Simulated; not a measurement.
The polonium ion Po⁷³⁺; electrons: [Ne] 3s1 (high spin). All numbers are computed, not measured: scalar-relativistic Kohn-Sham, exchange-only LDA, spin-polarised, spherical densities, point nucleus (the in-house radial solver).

Wanted: the electron density ρ(r) on a logarithmic scale.

The density falls from 1.5×10⁶ electrons/bohr³ at the inner end (r = 0.00060 bohr) to 0.001 at r = 0.435 bohr, a common measure of the size of an atom or ion. The highest occupied orbital, 3s up (⟨r⟩ = 0.155 bohr, −9674 eV), is also the most diffuse and sets the fall-off far out: over the last part drawn ln ρ falls by 44 per bohr, against 2√(−2ε) = 53 for the pure exponential. The steps in the slope mark the shells; the radial density has its minima at 0.022 bohr.

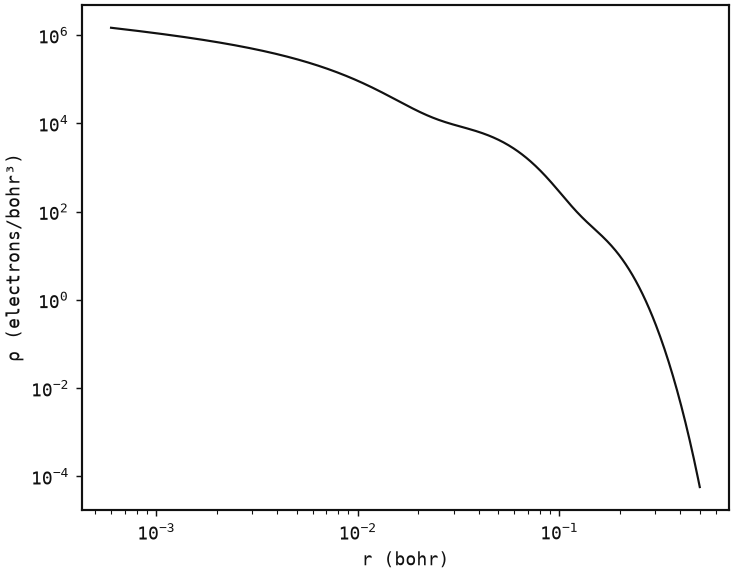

The run behind this needed 0.09 s of wall time on one thread (processor not recorded).
